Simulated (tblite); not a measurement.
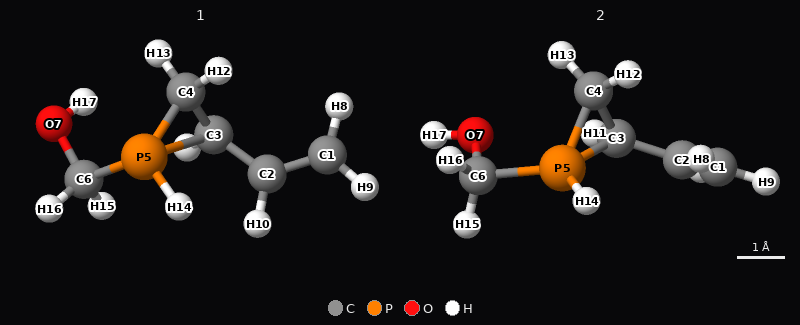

Two geometries of C5H10OP (charge +1), drawn at one scale. One is the start of a relaxation, the other its converged end. A ball-and-stick model, seen face on.

The calculation used GFN2-xTB geometry optimisation, gas phase in tblite 0.8.0. 

> Which geometry has the lower energy?

Structure 2 is the relaxed one. The atom that moves furthest after the best rigid fit is H10 (2.27 Å). By element the largest moves are H 2.27 Å, P 0.69 Å, C 0.68 Å, O 0.65 Å. Some distances before and after: C3–P5 2.249 → 1.821 Å, C3–C4 1.480 → 1.542 Å, P5–C6 1.807 → 1.845 Å, P5–H14 1.406 → 1.373 Å. Among the angles between lasting bonds that change: C3–P5–C6 93.3° → 119.8°, C3–P5–H14 95.6° → 118.5°, C3–C4–P5 87.6° → 65.8°. Among other motions, torsion angles change about C6–O7 by about 110°. After 189 geometry steps the energy has fallen by 126.8 kJ/mol. Cost: 1 s on 1 thread of Arm Neoverse V2, on a shared host.
